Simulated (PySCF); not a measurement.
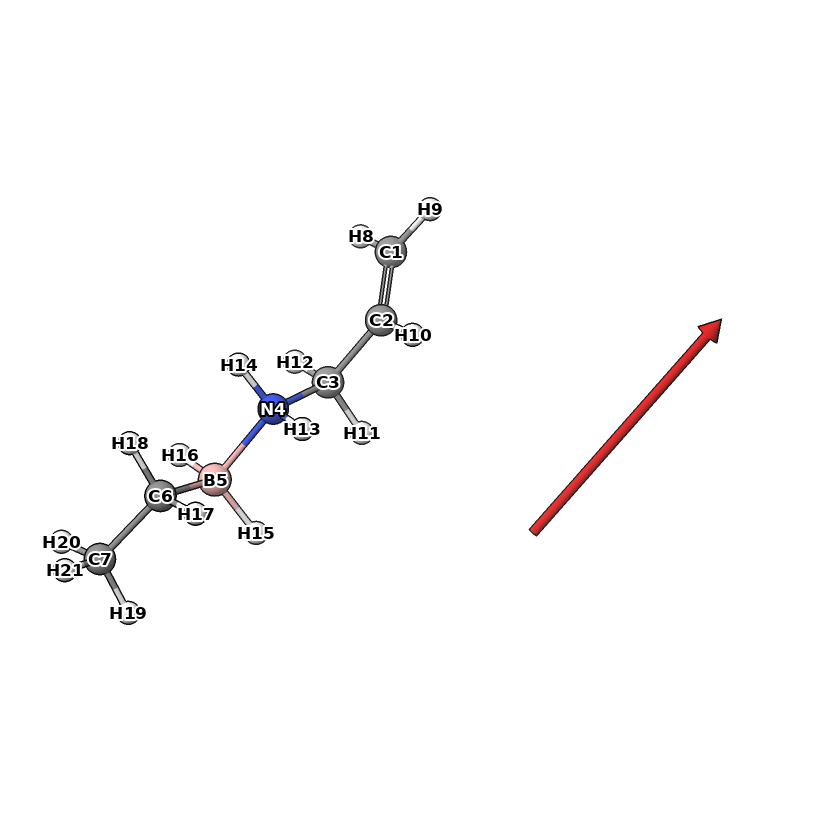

The arrow beside the molecule shows the direction of the dipole moment, from the negative to the positive end (its length means nothing). Computed geometry: GFN2-xTB optimisation. No frequency run is at hand to confirm it as a minimum. Properties computed with PBE0/pcSseg-1, gas phase (PySCF 2.14.0).

> Estimate the dipole moment.

5.46 D; it points from the side of H19, H20, H21 to the side of H9 (the outermost atoms at the two ends).

The geometry is semi-empirical. Around B such bond lengths and angles can be off by a tenth of an ångström or more and by several degrees, and values that hang on the shape move with them.

Cost: the PBE0/pcSseg-1 NMR shielding run behind this (21 atoms in its input) took 66 s of wall time on one thread of Arm Neoverse N1, with a peak memory of 0.84 GiB. The host was shared, so the time is rough.
